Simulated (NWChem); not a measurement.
**C4H10S (diethyl sulfide) at 4 levels**

We compute a comparison of 4 runs (HF/STO-3G, HF/3-21G, B3LYP/6-31G*) of C4H10S (diethyl sulfide). 

Program for the calculation: NWChem 7.3.0.

1 further run of the same task is left out (set aside as unsound or not needed).

**1. The structure to begin with**

C4H10S has 15 atoms, charge 0, and is taken as a singlet. As SMILES, `CCSCC`. The coordinates come from a PBE0-D4/def2-TZVP relaxation. This is one conformer, not always the lowest.

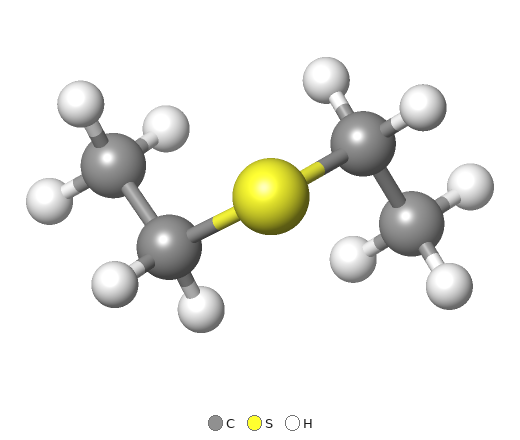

Viewed from a chosen angle; carbon grey, sulfur yellow, hydrogen white.

**2. Energy and forces at HF/STO-3G (run 1)**

Contents of c4h10s.nw:

```
start c4h10s
title "C4H10S hf"
memory 2200 mb

geometry units angstroms noautosym nocenter noautoz
C    -1.973500    0.077200   -0.225200
C    -0.909300   -0.781100   -0.878900
S     0.234800   -1.576900    0.269900
C     1.046600   -0.160100    1.041900
C     1.852100    0.706000    0.094600
H    -2.543000   -0.499300    0.506200
H    -2.666800    0.464900   -0.977100
H    -1.537200    0.936200    0.289400
H    -1.365700   -1.620400   -1.409900
H    -0.344200   -0.212900   -1.622000
H     0.307100    0.431800    1.587200
H     1.697200   -0.614700    1.793500
H     2.597900    0.111800   -0.436800
H     1.214400    1.189000   -0.649100
H     2.367900    1.497700    0.645600
end

basis spherical bse
* library STO-3G
end

scf
thresh 1e-08
maxiter 80
end

task scf gradient
```

Started as:

```
nwchem c4h10s.nw > c4h10s.out
```

Output:

```text
[...]
  functions       =    39
[...]
  wavefunction    = RHF
[...]
         Total SCF energy =   -548.637723474563
      One-electron energy =  -1234.237674486415
      Two-electron energy =    445.236727975105
 Nuclear repulsion energy =    240.363223036747
        Time for solution =      3.4s
[...]
                         RHF ENERGY GRADIENTS
    atom               coordinates                        gradient
                 x          y          z           x          y          z
   1 C      -3.729374   0.145887  -0.425566    0.018659  -0.016407  -0.006814
   2 C      -1.718328  -1.476065  -1.660880   -0.022434   0.017726   0.009364
   3 S       0.443708  -2.979909   0.510037   -0.000566   0.003538  -0.000631
   4 C       1.977787  -0.302545   1.968906    0.016895   0.019426  -0.015766
   5 C       3.499962   1.334147   0.178768   -0.013544  -0.017985   0.012685
   6 H      -4.805573  -0.943540   0.956579   -0.001869  -0.002807   0.003791
   7 H      -5.039521   0.878534  -1.846451   -0.002880   0.002748  -0.004691
   8 H      -2.904887   1.769161   0.546887    0.002142   0.004840   0.002957
   9 H      -2.580799  -3.062112  -2.664325    0.002198  -0.006689  -0.000783
  10 H      -0.650444  -0.402323  -3.065136    0.006151  -0.000699  -0.002059
  11 H       0.580335   0.815984   2.999373   -0.005844  -0.001685   0.002501
[...]
```

Run time: 4.5 s. Hardware: 1 thread of Intel Xeon 6975P-C (Granite Rapids), shared host; peak memory 0.097 GiB.

**3. Energy and gradient at HF/3-21G (run 2)**

Contents of test.nw:

```
start test
memory total 2200 mb
charge 0
geometry units angstrom noautosym nocenter noautoz
C       -1.973500       0.077200      -0.225200
C       -0.909300      -0.781100      -0.878900
S        0.234800      -1.576900       0.269900
C        1.046600      -0.160100       1.041900
C        1.852100       0.706000       0.094600
H       -2.543000      -0.499300       0.506200
H       -2.666800       0.464900      -0.977100
H       -1.537200       0.936200       0.289400
H       -1.365700      -1.620400      -1.409900
H       -0.344200      -0.212900      -1.622000
H        0.307100       0.431800       1.587200
H        1.697200      -0.614700       1.793500
H        2.597900       0.111800      -0.436800
H        1.214400       1.189000      -0.649100
H        2.367900       1.497700       0.645600
end
basis spherical bse
* library 3-21G
end
scf
thresh 1e-08
maxiter 80
end
task scf gradient
```

Started as:

```
nwchem test.nw > test.out
```

Output:

```text
[...]
  functions       =    69
[...]
  wavefunction    = RHF
[...]
         Total SCF energy =   -551.983559674093
      One-electron energy =  -1234.593277794217
      Two-electron energy =    442.246495083377
 Nuclear repulsion energy =    240.363223036747
        Time for solution =      3.6s
[...]
                         RHF ENERGY GRADIENTS
    atom               coordinates                        gradient
                 x          y          z           x          y          z
   1 C      -3.729374   0.145887  -0.425566    0.010828  -0.008843  -0.007005
   2 C      -1.718328  -1.476065  -1.660880    0.012371  -0.003645   0.035556
   3 S       0.443708  -2.979909   0.510037   -0.005393   0.035710  -0.006105
   4 C       1.977787  -0.302545   1.968906   -0.009052  -0.018295  -0.031875
   5 C       3.499962   1.334147   0.178768   -0.008201  -0.008844   0.010027
   6 H      -4.805573  -0.943540   0.956579   -0.003049  -0.002800   0.004277
   7 H      -5.039521   0.878534  -1.846451   -0.003688   0.002442  -0.003930
   8 H      -2.904887   1.769161   0.546887    0.002307   0.004681   0.003003
   9 H      -2.580799  -3.062112  -2.664325   -0.001481  -0.006996  -0.003332
  10 H      -0.650444  -0.402323  -3.065136    0.004948   0.003557  -0.005963
  11 H       0.580335   0.815984   2.999373   -0.006087   0.003755   0.004744
[...]
```

Wall time 4.8 s (1 thread of Intel Xeon 6975P-C (Granite Rapids), shared host); peak memory 0.096 GiB.

Run 3 isn't shown in full; the table further down has it.

**4. Energy and gradient at B3LYP/6-31G(d) (Cartesian functions) (run 4)**

Contents of c4h10s.nw:

```
start c4h10s
memory 2200 mb
geometry noautosym nocenter noautoz
 C    -1.973500    0.077200   -0.225200
 C    -0.909300   -0.781100   -0.878900
 S     0.234800   -1.576900    0.269900
 C     1.046600   -0.160100    1.041900
 C     1.852100    0.706000    0.094600
 H    -2.543000   -0.499300    0.506200
 H    -2.666800    0.464900   -0.977100
 H    -1.537200    0.936200    0.289400
 H    -1.365700   -1.620400   -1.409900
 H    -0.344200   -0.212900   -1.622000
 H     0.307100    0.431800    1.587200
 H     1.697200   -0.614700    1.793500
 H     2.597900    0.111800   -0.436800
 H     1.214400    1.189000   -0.649100
 H     2.367900    1.497700    0.645600
end
basis cartesian
 C library 6-31G*
 S library 6-31G*
 H library 6-31G*
end
dft
 xc b3lyp
 grid fine
 convergence energy 1e-08
 maxiter 100
 mulliken
end
task dft gradient
```

Started as:

```
nwchem c4h10s.nw > c4h10s.out
```

Output:

```text
[...]
          Wavefunction type:  closed shell.
          No. of atoms     :    15
          No. of electrons :    50
[...]
          Charge           :     0
          Spin multiplicity:     1
[...]
          AO basis - number of functions:    99
[...]
              XC Information
              --------------
                         B3LYP Method XC Potential
                     Hartree-Fock (Exact) Exchange  0.200
                        Slater Exchange Functional  0.800 local
                    Becke 1988 Exchange Functional  0.720 non-local
              Lee-Yang-Parr Correlation Functional  0.810
                  VWN I RPA Correlation Functional  0.190 local
[...]
 d= 0,ls=0.0,diis     1   -556.5863028470 -7.97D+02  7.49D-03  6.09D-01     3.5
[...]
 d= 0,ls=0.0,diis     8   -556.6409439120 -8.06D-10  6.85D-07  6.15D-09    21.8
         Total DFT energy =     -556.640943912005
      One electron energy =    -1238.932029933742
           Coulomb energy =      493.109607077071
    Exchange-Corr. energy =      -51.181744092081
 Nuclear repulsion energy =      240.363223036747
[...]
  wavefunction    = closed shell
                         DFT ENERGY GRADIENTS
    atom               coordinates                        gradient
                 x          y          z           x          y          z
   1 C      -3.729374   0.145887  -0.425566    0.003716  -0.002673  -0.001155
   2 C      -1.718328  -1.476065  -1.660880    0.002213   0.000094   0.007478
   3 S       0.443708  -2.979909   0.510037   -0.002275   0.014992  -0.002572
   4 C       1.977787  -0.302545   1.968906   -0.001767  -0.002930  -0.007053
   5 C       3.499962   1.334147   0.178768   -0.002873  -0.003139   0.002153
   6 H      -4.805573  -0.943540   0.956579    0.001490   0.000815  -0.001381
   7 H      -5.039521   0.878534  -1.846451    0.001679  -0.000932   0.001394
   8 H      -2.904887   1.769161   0.546887   -0.000370  -0.001855  -0.001093
   9 H      -2.580799  -3.062112  -2.664325    0.001335   0.000860   0.001493
  10 H      -0.650444  -0.402323  -3.065136   -0.000219  -0.001272   0.001820
  11 H       0.580335   0.815984   2.999373    0.000620  -0.001647  -0.001294
[...]
```

Run time: 27 s. Hardware: 1 thread of Intel Xeon 6975P-C (Granite Rapids), shared host; peak memory 0.13 GiB.

**5. All runs side by side**

| run | level | iteration cap | module | energy (Eh) | dipole moment (D) | HOMO energy (eV) | LUMO energy (eV) | wall time |
| --- | --- | --- | --- | --- | --- | --- | --- | --- |
| 1 | HF/STO-3G | 80 | scf | -548.637723 | 0.94 | -6.55 | 12.57 | 4.5 s |
| 2 | HF/3-21G | 80 | scf | -551.983560 | 2.06 | -9.09 | 6.14 | 4.8 s |
| 3 | B3LYP/6-31G* (spherical functions) | 100 | dft | -556.635339 | 1.75 | -5.82 | 1.52 | 26 s |
| 4 | B3LYP/6-31G* (Cartesian functions) | 100 | dft | -556.640944 | 1.75 | -5.82 | 1.52 | 27 s |

**6. Summary of results**

| quantity | value |
| --- | --- |
| run 4: total energy | -556.64094 Eh |
| run 4: dipole moment | 1.75 D |
| run 4: HOMO energy | -5.82 eV |
| run 4: LUMO energy | 1.52 eV |
| run 4: HOMO–LUMO gap | 7.34 eV |
| run 4: largest force on an atom | 0.791 eV/Å |

The dipole moment (its size) runs from 0.94 D (HF/STO-3G) to 2.06 D (HF/3-21G). The HOMO–LUMO gap runs from 7.34 eV (B3LYP/6-31G*) to 19.12 eV (HF/STO-3G). The two ends differ in method and basis. In run 1 the basis is minimal, so the values are rough. All runs together took 63 s, the longest 27 s.
